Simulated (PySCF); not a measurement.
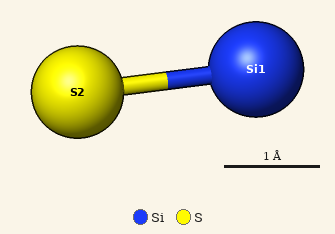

Figure 1. The input geometry (ball-and-stick view, seen at a tilt; atoms are numbered from 1 in the order of the input).

Single-point calculation, with input and output: SiS

SiS (silylene, thioxo-), multiplicity 3, SMILES [Si-]#[S+], computed with CCSD(T)/STO-6G, UHF (PySCF 2.14.0).

The geometry is that of the parent species in another charge or spin state.

## Input file (job.py)
```python
from pyscf import gto, scf, cc

molecule = gto.M(
    atom='''
Si     0.000000     0.000000     0.000000
S      0.000000     0.000000     3.645888
''',
    basis='sto-6g',
    spin=2,
    max_memory=1860,
    verbose=3,
    unit='bohr',
)

mf = scf.UHF(molecule)
mf.conv_tol = 1e-10
mf.kernel()
if not mf.converged:
    mf = mf.newton().run(mf.mo_coeff, mf.mo_occ)

mycc = cc.CCSD(mf, frozen=10)
mycc.kernel()
e_t = mycc.ccsd_t()
energy = mycc.e_tot + e_t
print('E(%s) = %.9f' % ('CCSD(T)', energy))
```

Hardware: 1 thread of Intel Xeon (Sapphire Rapids), 64 GiB of memory available, shared host.

Command:
```bash
OMP_NUM_THREADS=1 python job.py
```

## What the program printed
```
WARN: HOMO 0.0882226313917655 >= LUMO -0.234375963295854

SCF not converged.
SCF energy = -683.901205572764 after 50 cycles  <S^2> = 2.1720311  2S+1 = 3.1125752
converged SCF energy = -683.904284294125  <S^2> = 2.5058323  2S+1 = 3.32014
E(UCCSD) = -683.972228353357  E_corr = -0.06794405923228032
UCCSD(T) correction = -0.00110277375205728
E(CCSD(T)) = -683.973331127
```

## Summary

| quantity | value |
| --- | --- |
| outcome | converged |
| total energy | −683.973331 hartree |
| SCF energy | −683.904284 hartree |
| correlation energy | −0.069047 hartree |
| (T) correction | −0.001103 hartree |
| basis functions | 18 |
| T1 diagnostic | 0.088 |
| ⟨S²⟩ | 2.506 |
| wall time | 0.97 s |
| peak memory | 0.12 GiB |

The record of the run, not the program, notes: spin contamination; large T1 diagnostic. ⟨S²⟩ is 2.51 against 2.00 for a pure state: the solution is spin-contaminated.
